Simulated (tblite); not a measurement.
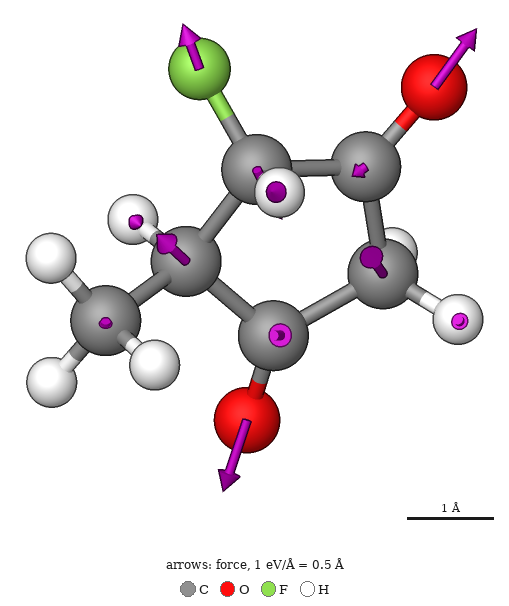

Starting geometry of C6H7FO2 (charge −1, multiplicity 2) with the computed forces as purple arrows. The picture is a ball-and-stick view, seen from a free direction.

Theory: GFN2-xTB geometry optimisation, gas phase in tblite 0.8.0. 

> What follows when this structure is relaxed?

It isn't relaxed: the largest force vector, on an O atom, is 1.83 eV/Å. The final displacements have little in common with the starting forces (cosine between the two patterns −0.14). Over 90 geometry steps the energy falls by 68.8 kJ/mol. An O atom moves most after the best rigid fit: 1.48 Å. Largest moves by element: O 1.48 Å, H 0.99 Å, F 0.62 Å, C 0.41 Å. Among the contacts that change: C–F 1.358 → 1.435 Å, C–C 1.486 → 1.539 Å, C–O 1.231 → 1.253 Å, C–C 1.539 → 1.521 Å. Bond angles that change, for instance: C–C–C 100.3° → 89.4°, O–C–C 118.8° → 127.6°, C–C–C 113.1° → 106.6°. Among other motions, torsion angles change about C–C by about 60°, C–C by about 55°, C–C by about 20°.

The GFN2-xTB geometry optimisation behind this (16 atoms in its input) took 0.63 s of wall time on one thread of Arm Neoverse V1, with a peak memory of 0.18 GiB. The host was shared with other jobs.
